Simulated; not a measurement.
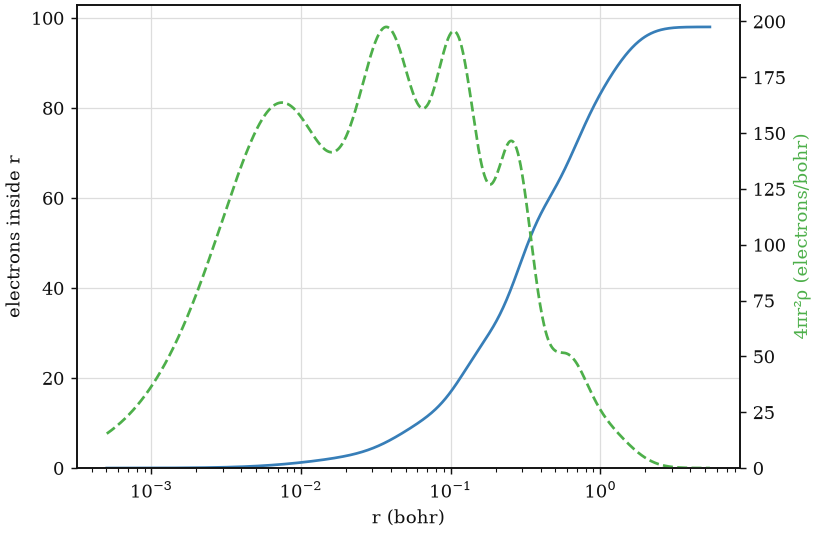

Fm²⁺ (Z = 100, 98 electrons) in the configuration [Rn] 5f12 (open shells shared over both j by 2j + 1). Theory: Dirac Kohn-Sham, PBE, spin-unpolarised, spherical densities, finite nucleus (computed with the in-house radial solver).

The plot shows the number of electrons inside radius r (solid) and the radial density 4πr²ρ (dashed).

Describe it and give its main numbers.

Answer. The count levels off at 98 electrons. Half of them lie within 0.320 bohr, 90 % within 1.24 bohr and 99 % within 2.35 bohr. The radial density has minima at 0.0160, 0.0652 and 0.183 bohr, where the count stands at 2.1, 10.8 and 30.2; these part the shells that the density resolves.

Time and hardware: the run behind this took 0.29 s of wall time on one thread (processor not recorded).
